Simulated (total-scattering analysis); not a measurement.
# Disordered B₂O₃: partial g(r) and coordination numbers

The sample is disordered B₂O₃ at 1950 K, 70 atoms in a periodic box. The method: ab initio molecular dynamics, DFT, PBE, plane waves, PAW, Nose-Hoover chain, no spin, fixed volume, run in the unnamed code. The density is 1.55 g/cm³, the mean pressure −2.3 GPa. All curves are averages over 0.8 ps. That is long enough for bond lengths and angles, too short for slow changes of the network. It starts from the last frame of a classical run.

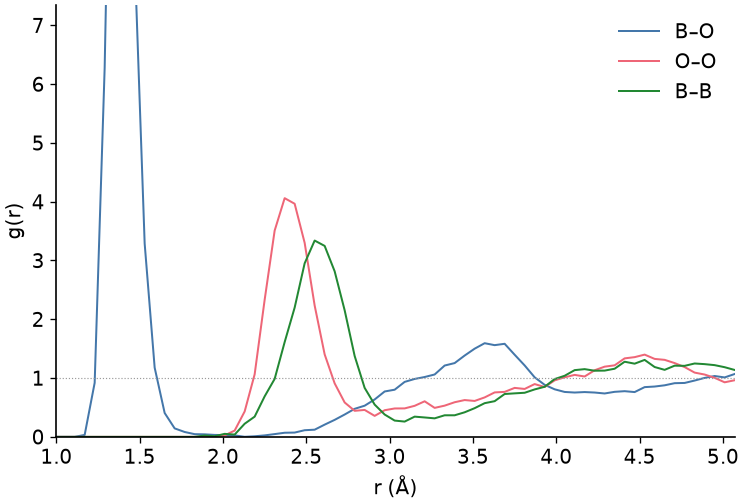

The first peak of B–O runs out of the frame, up to g = 15. The B–O curve has its first peak at 1.38 Å and its first minimum at 2.10 Å. Counting up to there gives 3.01 O atoms around each B. The count from the other side follows from the composition: 3.01 × 0.400/0.600 = 2.01 B around each O. Between this shell and the next g(r) falls nearly to zero, so the count doesn't depend on the exact end. O–O and B–B pairs mostly aren't bonded: their first peaks are distances between second neighbours. Where g is still large at the end of a shell, the count depends much on where that end is set.

| pair a–b | first peak (Å) | end of the first shell (Å) | g there | b around a | a around b |
| --- | --- | --- | --- | --- | --- |
| B–O | 1.38 | 2.10 | 0.02 | 3.01 | 2.01 |
| O–O | 2.39 | 2.90 | 0.42 | 4.38 | 4.38 |
| B–B | 2.54 | 3.12 | 0.30 | 3.18 | 3.18 |

Values given without a source come from calculations.

Measured cost: 77 min on 4 threads of Arm Neoverse V1, shared host (unnamed code, dynamics of 1058 steps, PBE, B2O3, 70 atoms, k-mesh 1×1×1, cutoff 420 eV).
